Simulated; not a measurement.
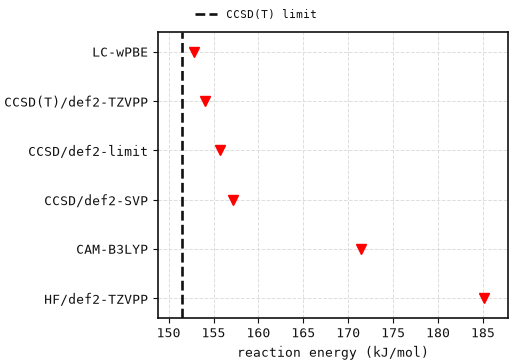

Electronic reaction energy of SiNH₄SeF (N[SiH](F)[SeH]) + SiH₄ ([SiH4]) → Si₂NH₇Se (N[SiH]([SiH3])[SeH]) + HF (F) (SMILES in brackets) at several levels (functionals in def2-TZVPP unless a basis is named), isolated molecules at PBE0-D4 triple-zeta geometries, minima by their frequencies, no zero-point or thermal terms. The line is frozen-core CCSD(T) at the basis limit (MP2 extrapolated from triple and quadruple zeta, plus CCSD(T) less MP2 in a smaller set). The distance of CCSD(T)/def2-TZVPP and CCSD/def2-SVP to the limit includes basis error.

What do zero-point energy and temperature add?

Zero-point change −0.1 kJ/mol; at 298.15 K and 1 bar the CCSD(T) limit plus thermal terms gives an enthalpy of reaction of 155.3 and a free energy of 150.0 kJ/mol (harmonic PBE0-D4 modes, ideal gas).

Give the values.

| level | kJ/mol | less CCSD(T) limit |
| --- | --- | --- |
| LC-wPBE | 152.8 | 1.3 |
| CCSD(T)/def2-TZVPP | 154.1 | 2.6 |
| CCSD/def2-limit | 155.7 | 4.2 |
| CCSD/def2-SVP | 157.2 | 5.7 |
| CAM-B3LYP | 171.4 | 19.9 |
| HF/def2-TZVPP | 185.1 | 33.6 |
| CCSD(T) limit | 151.5 | 0.0 |

Note: no scalar relativity up to krypton; outer-core shells are correlated without core-valence functions, which makes the correlated values less sure.
